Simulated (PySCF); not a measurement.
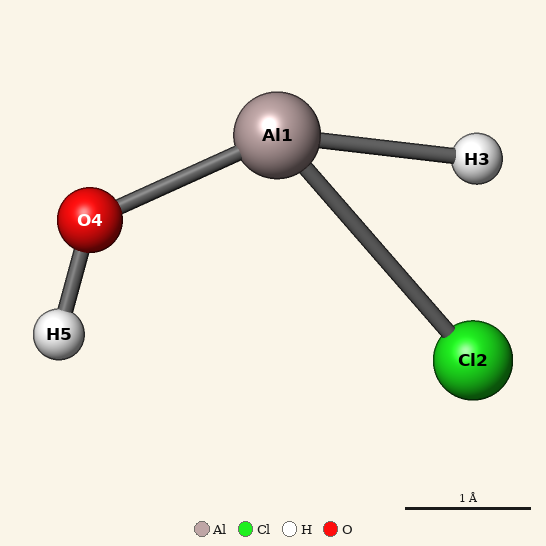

The view is orthographic, and the bar gives the scale. The computed structure is the end point of a PBE0-D4/def2-TZVP saddle-point search.

Reconstruct the coordinates (Å) as seen: x to the right, y up, z towards the viewer, origin at the mean of the atomic positions.

```xyz
5
AlClH2O
Al   0.02   0.86   0.16
Cl   1.59  -0.95  -0.68
H    1.62   0.67  -0.37
O   -1.49   0.17   0.50
H   -1.74  -0.74   0.39
```

Time and hardware: the run behind this (5 atoms in its input) took 2.8 min on 4 threads of AMD EPYC. The host was shared with other jobs, which can slow a run.
